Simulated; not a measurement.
**Alloy of SrTiO3 and BaTiO3 (2 of 27 Sr sites exchanged), 135 atoms**

Wanted: the relaxed alloy cell and its gap (PBEsol and HSE06).

Program: an electronic-structure code, PAW, plane waves. These are calculated values, not measurements.

### 1 The starting cell

135 atoms (25 Sr, 2 Ba, 27 Ti, 81 O); a = 11.688 Å, b = 11.688 Å, c = 11.688 Å, α = 90.00°, β = 90.00°, γ = 90.00°. All atoms were shaken off their sites by about 0.02 Å along each axis.

The runs, in order: (2) PBEsol cell relaxation at the single k point (½, ½, ½), on 1 × NVIDIA H100 80GB HBM3 with 4 threads of AMD EPYC 7R13; (3) HSE06 single point at the Γ point alone, on 1 × NVIDIA H100 80GB HBM3 with 4 threads of AMD EPYC 7R13.

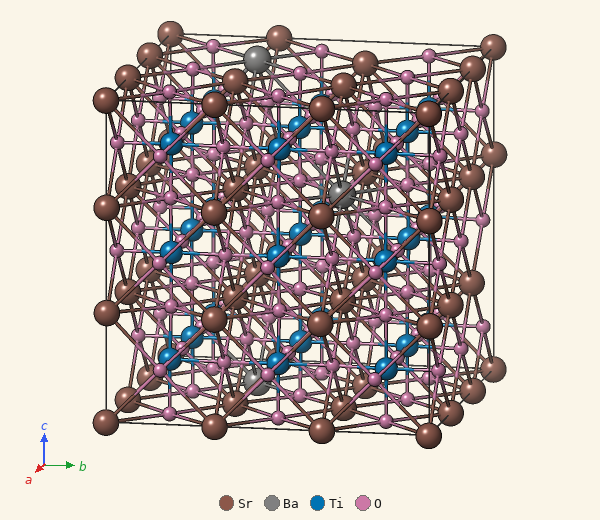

The starting cell, seen slightly off an axis (strontium brown, barium grey, titanium blue, oxygen pink). Atoms on faces are repeated.

### 2 PBEsol relaxation of the cell and the positions

in.yaml reads:

```yaml
crystal:
  lattice:
    - [11.688415, 0.000000, 0.000000]
    - [0.000000, 11.688415, 0.000000]
    - [0.000000, 0.000000, 11.688415]
  atoms:
    - { symbol: Sr, position: [0.001335, 0.999153, 0.998311] }
    - { symbol: Sr, position: [0.996015, 0.000980, 0.337406] }
    - { symbol: Sr, position: [0.996829, 0.000446, 0.664469] }
    - { symbol: Sr, position: [0.999926, 0.335217, 0.998760] }
    - { symbol: Sr, position: [0.998162, 0.334312, 0.331591] }
    - { symbol: Sr, position: [0.001281, 0.333964, 0.664526] }
    - { symbol: Sr, position: [0.996543, 0.667300, 0.999153] }
    - { symbol: Sr, position: [0.000861, 0.663078, 0.332125] }
    - { symbol: Sr, position: [0.999611, 0.666390, 0.666293] }
    - { symbol: Sr, position: [0.337567, 0.002596, 0.000915] }
    - { symbol: Sr, position: [0.330679, 0.997746, 0.334588] }
    - { symbol: Sr, position: [0.333339, 0.998873, 0.664555] }
    - { symbol: Sr, position: [0.333412, 0.333837, 0.335361] }
    - { symbol: Sr, position: [0.333322, 0.333668, 0.668464] }
    - { symbol: Sr, position: [0.329182, 0.667696, 0.001216] }
    - { symbol: Sr, position: [0.333248, 0.666448, 0.334642] }
    - { symbol: Sr, position: [0.332738, 0.667820, 0.663869] }
    - { symbol: Sr, position: [0.665215, 0.999931, 0.999600] }
    - { symbol: Sr, position: [0.669322, 0.000101, 0.336128] }
    - { symbol: Sr, position: [0.664914, 0.000405, 0.662708] }
    - { symbol: Sr, position: [0.665005, 0.331948, 0.001663] }
    - { symbol: Sr, position: [0.663270, 0.331809, 0.332526] }
    - { symbol: Sr, position: [0.665368, 0.333928, 0.669234] }
    - { symbol: Sr, position: [0.664490, 0.668081, 0.002108] }
    - { symbol: Sr, position: [0.661510, 0.664514, 0.334307] }
    - { symbol: Ba, position: [0.330748, 0.333823, 0.000193] }
    - { symbol: Ba, position: [0.666242, 0.663732, 0.664060] }
    - { symbol: Ti, position: [0.168094, 0.166160, 0.167460] }
    - { symbol: Ti, position: [0.163683, 0.164604, 0.496891] }
    - { symbol: Ti, position: [0.168106, 0.167390, 0.831554] }
    - { symbol: Ti, position: [0.166306, 0.500407, 0.169549] }
    - { symbol: Ti, position: [0.166304, 0.500441, 0.499930] }
    - { symbol: Ti, position: [0.165939, 0.499651, 0.831918] }
    - { symbol: Ti, position: [0.167579, 0.830582, 0.165976] }
    - { symbol: Ti, position: [0.166366, 0.833361, 0.501100] }
    - { symbol: Ti, position: [0.166085, 0.832603, 0.835087] }
    - { symbol: Ti, position: [0.500373, 0.166290, 0.166920] }
    - { symbol: Ti, position: [0.504597, 0.165993, 0.500710] }
    - { symbol: Ti, position: [0.501456, 0.165016, 0.832195] }
    - { symbol: Ti, position: [0.499078, 0.502074, 0.166742] }
    - { symbol: Ti, position: [0.499167, 0.501269, 0.500517] }
    - { symbol: Ti, position: [0.500237, 0.498478, 0.831913] }
    - { symbol: Ti, position: [0.499290, 0.832033, 0.168006] }
    - { symbol: Ti, position: [0.501887, 0.837508, 0.501178] }
    - { symbol: Ti, position: [0.500171, 0.832804, 0.833284] }
    - { symbol: Ti, position: [0.833346, 0.163695, 0.167498] }
    - { symbol: Ti, position: [0.833659, 0.168015, 0.499447] }
    - { symbol: Ti, position: [0.831683, 0.168054, 0.835999] }
    - { symbol: Ti, position: [0.832719, 0.498678, 0.167604] }
    - { symbol: Ti, position: [0.832575, 0.498964, 0.500665] }
    - { symbol: Ti, position: [0.830565, 0.502535, 0.833510] }
    - { symbol: Ti, position: [0.831339, 0.833851, 0.164757] }
    - { symbol: Ti, position: [0.832115, 0.832217, 0.499819] }
    - { symbol: Ti, position: [0.832644, 0.834247, 0.834248] }
    - { symbol: O, position: [0.166144, 0.164088, 0.000937] }
    - { symbol: O, position: [0.167785, 0.165299, 0.331618] }
    - { symbol: O, position: [0.167066, 0.166991, 0.667091] }
    - { symbol: O, position: [0.164072, 0.500375, 0.999515] }
    - { symbol: O, position: [0.164956, 0.502982, 0.332837] }
    - { symbol: O, position: [0.164908, 0.498771, 0.666795] }
    - { symbol: O, position: [0.166651, 0.833221, 0.998730] }
    - { symbol: O, position: [0.166107, 0.835629, 0.334014] }
    - { symbol: O, position: [0.164952, 0.834039, 0.663993] }
    - { symbol: O, position: [0.498886, 0.168043, 0.999214] }
    - { symbol: O, position: [0.501248, 0.165341, 0.334477] }
    - { symbol: O, position: [0.497588, 0.167063, 0.671625] }
    - { symbol: O, position: [0.500870, 0.500971, 0.999808] }
    - { symbol: O, position: [0.501321, 0.500377, 0.330793] }
    - { symbol: O, position: [0.500486, 0.500815, 0.666788] }
    - { symbol: O, position: [0.496723, 0.832254, 0.000717] }
    - { symbol: O, position: [0.498496, 0.832779, 0.334410] }
    - { symbol: O, position: [0.501172, 0.833456, 0.667720] }
    - { symbol: O, position: [0.834822, 0.162785, 0.997680] }
    - { symbol: O, position: [0.832121, 0.167337, 0.331481] }
    - { symbol: O, position: [0.832995, 0.166072, 0.668390] }
    - { symbol: O, position: [0.830442, 0.499049, 0.998059] }
    - { symbol: O, position: [0.831714, 0.502328, 0.332313] }
    - { symbol: O, position: [0.834567, 0.499047, 0.669166] }
    - { symbol: O, position: [0.833664, 0.833466, 0.001898] }
    - { symbol: O, position: [0.833203, 0.832721, 0.331992] }
    - { symbol: O, position: [0.832304, 0.831593, 0.666501] }
    - { symbol: O, position: [0.998524, 0.166602, 0.166904] }
    - { symbol: O, position: [0.000936, 0.164332, 0.500009] }
    - { symbol: O, position: [0.000798, 0.167135, 0.832041] }
    - { symbol: O, position: [0.996271, 0.499817, 0.166341] }
    - { symbol: O, position: [0.002660, 0.500177, 0.500460] }
    - { symbol: O, position: [0.998744, 0.500086, 0.832723] }
    - { symbol: O, position: [0.999514, 0.831572, 0.166072] }
    - { symbol: O, position: [0.001305, 0.834577, 0.498757] }
    - { symbol: O, position: [0.998824, 0.833929, 0.834575] }
    - { symbol: O, position: [0.333707, 0.163539, 0.165295] }
    - { symbol: O, position: [0.333132, 0.166450, 0.500581] }
    - { symbol: O, position: [0.332403, 0.166620, 0.835051] }
    - { symbol: O, position: [0.334074, 0.498193, 0.164731] }
    - { symbol: O, position: [0.333641, 0.503091, 0.499263] }
    - { symbol: O, position: [0.333797, 0.503027, 0.831896] }
    - { symbol: O, position: [0.331772, 0.831983, 0.167669] }
    - { symbol: O, position: [0.336356, 0.831514, 0.497642] }
    - { symbol: O, position: [0.333190, 0.835148, 0.832759] }
    - { symbol: O, position: [0.665989, 0.168593, 0.166759] }
    - { symbol: O, position: [0.667530, 0.168433, 0.499780] }
    - { symbol: O, position: [0.665382, 0.164383, 0.833553] }
    - { symbol: O, position: [0.665632, 0.497915, 0.167096] }
    - { symbol: O, position: [0.663996, 0.498449, 0.497936] }
    - { symbol: O, position: [0.664879, 0.501064, 0.832348] }
    - { symbol: O, position: [0.664742, 0.834558, 0.165112] }
    - { symbol: O, position: [0.664482, 0.834669, 0.497805] }
    - { symbol: O, position: [0.667804, 0.832930, 0.831773] }
    - { symbol: O, position: [0.169036, 0.001393, 0.165778] }
    - { symbol: O, position: [0.167609, 0.999958, 0.496421] }
    - { symbol: O, position: [0.168081, 0.998099, 0.835129] }
    - { symbol: O, position: [0.163010, 0.336444, 0.166854] }
    - { symbol: O, position: [0.165558, 0.333294, 0.500555] }
    - { symbol: O, position: [0.164411, 0.332552, 0.833359] }
    - { symbol: O, position: [0.164607, 0.665951, 0.168139] }
    - { symbol: O, position: [0.163114, 0.664811, 0.497820] }
    - { symbol: O, position: [0.164958, 0.665719, 0.834571] }
    - { symbol: O, position: [0.499537, 0.999084, 0.165319] }
    - { symbol: O, position: [0.501200, 0.999465, 0.500048] }
    - { symbol: O, position: [0.500841, 0.999151, 0.833637] }
    - { symbol: O, position: [0.498672, 0.334711, 0.168390] }
    - { symbol: O, position: [0.497491, 0.333455, 0.499162] }
    - { symbol: O, position: [0.500487, 0.333932, 0.837319] }
    - { symbol: O, position: [0.500216, 0.665069, 0.169038] }
    - { symbol: O, position: [0.502140, 0.668142, 0.500923] }
    - { symbol: O, position: [0.499004, 0.665155, 0.834113] }
    - { symbol: O, position: [0.831547, 0.995623, 0.166565] }
    - { symbol: O, position: [0.834413, 0.999282, 0.498382] }
    - { symbol: O, position: [0.836527, 0.001405, 0.833784] }
    - { symbol: O, position: [0.836924, 0.332576, 0.166498] }
    - { symbol: O, position: [0.833953, 0.335916, 0.498328] }
    - { symbol: O, position: [0.835623, 0.329662, 0.834497] }
    - { symbol: O, position: [0.830124, 0.667487, 0.168315] }
    - { symbol: O, position: [0.831210, 0.666210, 0.500476] }
    - { symbol: O, position: [0.832217, 0.665100, 0.833514] }
kpoints:
  mp_grid: { grid: [1, 1, 1], shift: [0.5, 0.5, 0.5] }
hamiltonian:
  xc: pbesol
scf:
  occupations: { method: fermi_dirac, width: 0.01 }
relax:
  f_tol: 0.03
  max_steps: 80
  escape_saddle: false
  adjacent_minimum: "off"
  cell: { fix: [shape] }
output:
  forces: true
  eigenvalues: true
  populations: true
```

Command:

```sh
$ dft run in.yaml --threads 4 --pin off --max-ram 61750MiB --runs-dir r --events-out ev --progress --plain --backend cuda --devices 0, --max-vram 37GiB
```

What it wrote:

```text
Pseudopotentials: kind: paw
Functional definition: PBEsol
  exchange = pbesol_x
  correlation = pbesol_c
Crystal: 135 atoms, lattice volume = 1596.860 Å³
Basis set: ecut = 420 eV, 31343 PW (Γ), exchange–correlation on 160×160×160 points (8 copies of the dense FFT grid, shifted against one another)
Bands: 675, of which v1, the nominal top of the filled ones, is band 540 counted from 1 (539 counted from 0)
Symmetry: 1 space group operations
Space group: P1 (ITA 1), of the structure as read, at distance tolerance 1.2e-4 Å
k-points: 1
Non-local potential: Sr, projectors of the file, l = 0: 3, l = 1: 2, l = 2: 2
Non-local potential: Ba, projectors of the file, l = 0: 3, l = 1: 2, l = 2: 2, l = 3: 2
Non-local potential: Ti, projectors of the file, l = 0: 3, l = 1: 2, l = 2: 3, l = 3: 1
Non-local potential: O, projectors of the file, l = 0: 2, l = 1: 2, l = 2: 1
PAW form: soft (Blöchl's): semilocal exchange-correlation on the pseudo side does not see the compensation charge
PAW frozen core: Sr, regenerated for the run's functional, and the local potential with it (the file was generated under x = pbe(κ = 0.804, μ = 0.2195149727645171), c = pbe(β = 0.06672455060314922))
PAW frozen core: Ba, regenerated for the run's functional, and the local potential with it (the file was generated under x = pbe(κ = 0.804, μ = 0.2195149727645171), c = pbe(β = 0.06672455060314922))
PAW frozen core: Ti, regenerated for the run's functional, and the local potential with it (the file was generated under x = pbe(κ = 0.804, μ = 0.2195149727645171), c = pbe(β = 0.06672455060314922))
PAW frozen core: O, regenerated for the run's functional, and the local potential with it (the file was generated under x = pbe(κ = 0.804, μ = 0.2195149727645171), c = pbe(β = 0.06672455060314922))
PAW one-centre angular grid: Sr, 110 points (default); XC on 64 Gauss nodes
PAW one-centre angular grid: Ba, 194 points (default); XC on 64 Gauss nodes
PAW one-centre angular grid: Ti, 590 points (default); XC on 64 Gauss nodes
PAW one-centre angular grid: O, 110 points (default); XC on 64 Gauss nodes
Initial density: superposition of atomic densities (neutral atoms: chi_scale 0, normalization atom), corrected by the library's trained network
Initial wavefunctions: pseudopotential atomic-orbital guess
Functional: x = pbesol(κ = 0.804, μ = 0.12345679012345678), c = pbesol(β = 0.046)
SCF iter   1: F=—  HF=-211488.006523 eV  |F-HF|=—  |Δ(HF+E_count)|=         —  Δρ=1.88e-2  dr2=4.97e0  ethr=1.77e-3  ⟨swp⟩=6.0  Hψ=3003  notcnv=0  defer=20
preconditioner: auto → Resta (q_TF=auto, 2.556 Å⁻¹)  ε∞=5.8  [insulator: Δε(μ)=2.242 eV  Ē_g=12.112 eV  σ=0.010 eV  W_gap=1.00  n_scr=460 (ndim 8)  ℏωp=26.5 eV  f_vac=0.000  D(μ)=0.00/eV (n_scr^D=0)  ε∞_Penn≈5.8]
SCF iter   2: F=—  HF=-211487.063678 eV  |F-HF|=—  |Δ(HF+E_count)|=   9.43e-1  Δρ=5.24e-3  dr2=5.11e-1  ethr=4.60e-4  ⟨swp⟩=2.0  Hψ=1035  notcnv=0  defer=120
[... 4 lines of SCF cycles left out ...]
SCF iter   7: F=—  HF=-211486.977726 eV  |F-HF|=—  |Δ(HF+E_count)|=   1.31e-7  Δρ=4.74e-6  dr2=3.59e-7  ethr=3.23e-10  ⟨swp⟩=2.0  Hψ=1094  notcnv=0  defer=120
SCF iter   8: F=-211486.977726 eV  HF=-211486.977726 eV  |F-HF|=8.73e-9  |Δ(HF+E_count)|=   5.31e-8  Δρ=1.84e-6  dr2=2.55e-8  ethr=9.26e-12  ⟨swp⟩=13.0  Hψ=4261  notcnv=0
SCF 1 converged in 8 iterations: F = -211486.977726 eV  dr2 = 2.55e-8
relax step   1: F+E_penalty+E_count = -211486.97772591 eV  Δ(F+E_penalty+E_count) = +0.000e0 eV  max|allowed force component| = 1.630e0 eV/Å  Δτ_max = 0.0000 Å  P = +0.223 GPa  Ω = 1596.860 Å³  fix = [alpha, beta, gamma, b/a, c/a]  reactions: b/a -0.002, c/a +0.007 GPa; alpha -0.015, beta -0.003, gamma -0.005 GPa/rad  (8 SCF iters, dr2 threshold 1.00e-7 eV, accepted)
[... 13 lines left out ...]
relax step   2: F+E_penalty+E_count = -211487.26843819 eV  Δ(F+E_penalty+E_count) = -2.907e-1 eV  max|allowed force component| = 9.493e-1 eV/Å  Δτ_max = 0.1949 Å  P = +0.131 GPa  Ω = 1597.203 Å³  energy of the carried Pulay correction = -1.392e-3 eV  fix = [alpha, beta, gamma, b/a, c/a]  reactions: b/a +0.010, c/a +0.006 GPa; alpha -0.018, beta -0.012, gamma +0.008 GPa/rad  (7 SCF iters, dr2 thres [...]
[... 26 lines left out ...]
relax step   5: F+E_penalty+E_count = -211487.96359176 eV  Δ(F+E_penalty+E_count) = -2.730e-8 eV  max|allowed force component| = 4.164e-3 eV/Å  Δτ_max = 0.0000 Å  P = -0.003 GPa  Ω = 1596.411 Å³  fix = [alpha, beta, gamma, b/a, c/a]  reactions: b/a +0.000, c/a -0.000 GPa; alpha +0.003, beta +0.002, gamma -0.003 GPa/rad  stress off target by 3.34e-3 GPa on what of the cell is left free  SCF on the [...]
SCF converged after 6 iterations
Free energy (F): -211487.963592 eV
Harris-Foulkes:  -211487.963592 eV  (|F-HF|=1.16e-10)
Internal energy: -211487.963592 eV  (E = F + TS)
E sigma→0 (E₀):  -211487.963592 eV
Fermi energy:    11.431364 eV
--- Per-component energies (eV) ---
  E_band       = -5286.017842
  E_kinetic    = 28097.264218
  E_local      = -63306.535689  (includes V_loc(G=0)·N_el)
  E_nonlocal   = 9204.077110
  E_hartree    = 22264.379183
  E_xc         = -13251.590657
  E_vxc        = -15316.354848  (∫ρ·V_xc dr)
  E_paw        = -116265.360297  (= ΣΔE_a)
  E_vpaw       = -8493.431665  (= ΣTr[D̂ρ^β])
  E_aug_tail   = 0.204916  (compensation charges beyond the density's cutoff)
  E_ewald      = -78240.685624
  E_core_change = 10.283249  (= ΣΔE_core)
  E_smearing   = -0.000000  (= −TS)
  E_closure    = -0.000000  (closes the sum)
  Σ components = -211487.963592   (vs F -211487.963592, Δ=0.00e0)
--- Forces (eV/Å), atoms counted from 1 ---
  atom   1  Sr     0.00002195     0.00131376     0.00123457
  atom   2  Sr     0.00038589     0.00102006     0.00058226
[... 18 atoms left out ...]
  atom  21  Sr    -0.00151809    -0.00131557    -0.00404552
[... 11 atoms left out ...]
  atom  33  Ti    -0.00377816    -0.00016096    -0.00135159
[... 14 atoms left out ...]
  atom  48  Ti     0.00234037    -0.00357681    -0.00215411
[... 2 atoms left out ...]
  atom  51  Ti     0.00257420    -0.00059240    -0.00195873
[... 2 atoms left out ...]
  atom  54  Ti     0.00078653    -0.00042940    -0.00416436
[... 20 atoms left out ...]
  atom  75  O     -0.00048261     0.00173282     0.00292942
[... 4 atoms left out ...]
  atom  80  O      0.00173542    -0.00300804    -0.00021282
[... 26 atoms left out ...]
  atom 107  O      0.00325902     0.00092278     0.00155287
[... 28 atoms left out ...]
  max |Σ_I F_I| component: 5.07e-6 eV/Å
--- Stress (GPa, compression-positive) ---
       -0.003417       0.002557      -0.002196
        0.002557      -0.003100      -0.002535
       -0.002196      -0.002535      -0.003500
  P = ⅓ Tr σ = -0.0033 GPa (-0.033 kbar)
--- Band table (eV) ---
[... 1 line left out ...]
--- Relaxed structure (4 steps of the walk, 4 accepted, 1 SCFs on fresh bases) ---
  F+E_penalty+E_count = -211487.96359176 eV   max|allowed force component| = 4.164e-3 eV/Å   (the final SCF, on the basis selected at the relaxed cell)
  cell:  # Å, volume = 1596.4106 Å³
    - [11.687318191701886, 8.92331945051706e-114, 1.2221855700333622e-144]
    - [8.92331945051706e-114, 11.687318191701886, 4.138250599664567e-144]
    - [1.2221855700333622e-144, 4.138250599664567e-144, 11.687318191701886]
  atoms:
    - { symbol: Sr, position: [-0.00035854648050668897, 0.999989322622796, 1.000214373534859] }
    - { symbol: Sr, position: [0.9995020633146621, -0.00017149044175298104, 0.33327301748649957] }
[... 133 atoms left out; the next input holds them all, rounded ...]
--- Löwdin populations: 135 sites ---
  site symbol       q [e]
     0     Sr      8.2709
     1     Sr      8.2705
[... 133 atoms left out ...]
  spilling = 0.008316 (of n_electrons = 1080.000000)
```

Run time: 21 s. Hardware: 1 × NVIDIA H100 80GB HBM3 with 4 threads of AMD EPYC 7R13, shared host; peak host memory 1.7 GiB.

Recorded steps of the relaxation (solves on a freshly chosen basis count as rows, and their energies jump a little):

```
accepted step  energy change (eV)  largest force component (eV/Å)  SCF cycles  pressure (GPa)
            1               0.000                           1.630           8            0.22
            2              -0.291                           0.949           7            0.13
            3              -0.978                           0.071           6            0.02
            4              -0.986                           0.004           6            0.00
            5              -0.986                           0.004           6            0.00
```

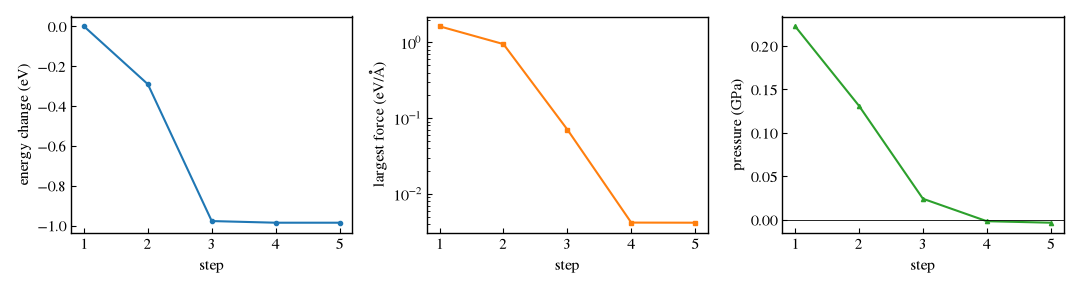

Energy, largest force component and pressure along the relaxation.

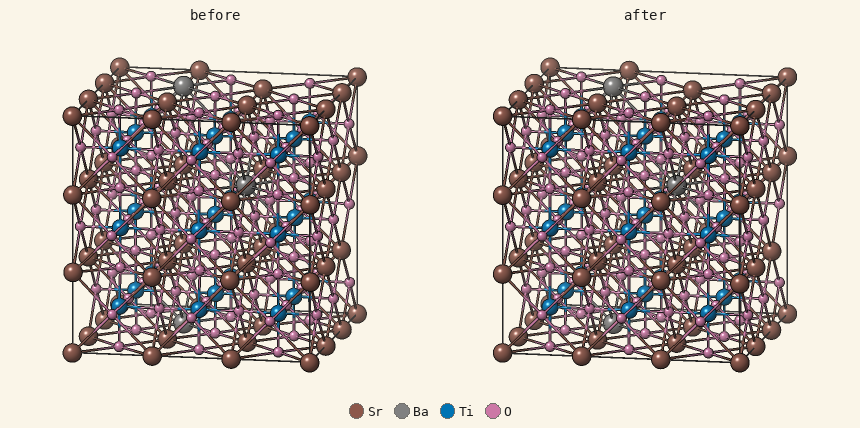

Before and after, at one scale.

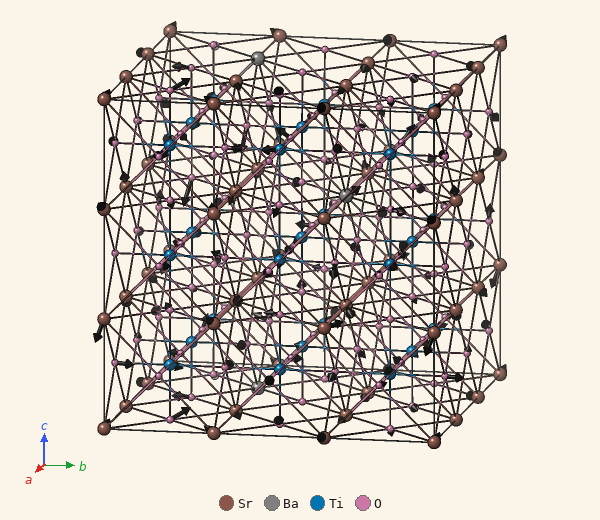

The relaxed cell; black arrows show the larger shifts of the atoms, drawn 15 times longer.

|  | before | after | change |
| --- | --- | --- | --- |
| a (Å) | 11.688 | 11.687 | -0.01 % |
| b (Å) | 11.688 | 11.687 | -0.01 % |
| c (Å) | 11.688 | 11.687 | -0.01 % |
| volume (Å³/atom) | 11.829 | 11.825 | -0.03 % |

Bond lengths by pair after relaxation (within a distance cut, which drops stretched bonds):

```csv
pair,count,mean (Å),spread (Å),least,most
Ba–O,24,2.786,0.002,2.784,2.789
O–Sr,300,2.752,0.010,2.717,2.767
O–Ti,162,1.948,0.006,1.938,1.960
```

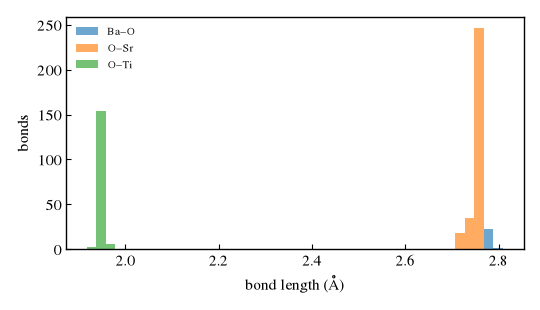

Spread of the bond lengths.

Spacing of the frontier levels at the single k point (½, ½, ½): 2.76 eV (10.052 to 12.815 eV).

(Continued in part 2 of 2.)
